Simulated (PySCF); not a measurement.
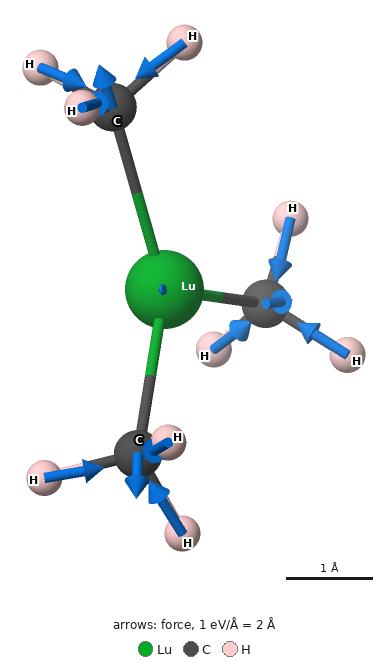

Starting geometry of C₃H₉Lu with the computed forces as blue arrows. A ball-and-stick model, seen from a free direction.

The start is a saddle point found before, displaced along its imaginary mode.

Level of theory: RKS TPSS, Lu lcecp-1-SVP with ECP60, C def2-SVP, H def2-SVP; non-relativistic Hamiltonian with scalar-relativistic core potentials; density fitting in PySCF 2.14.0. (symmetry kept (C3))

**Is this structure relaxed? If not, where do the atoms go?**

It isn't relaxed: the largest force vector, on H atoms, is 0.40 eV/Å. The final displacements have little in common with the starting forces (cosine between the two patterns 0.14). The atom that moves furthest after the best rigid fit is the Lu atom (0.68 Å). By element the largest moves are Lu 0.68 Å, H 0.43 Å, C 0.15 Å. Among the contacts that change: C–Lu 2.358 → 2.337 Å, C–H 1.127 → 1.114 Å. Among the angles between lasting bonds that change: C–Lu–C 119.8° → 110.6°, Lu–C–H 111.7° → 115.3°, Lu–C–H 113.2° → 110.4°. Over 15 geometry steps the energy falls by 0.074 eV. Largest force component: 0.39 eV/Å at the start, 0.0059 eV/Å at the end.

Run time: the PySCF run behind this (13 atoms in its input) took 1.8 min (wall time) on 2 threads of Intel Xeon 6975P-C (Granite Rapids). The host was shared with other jobs.
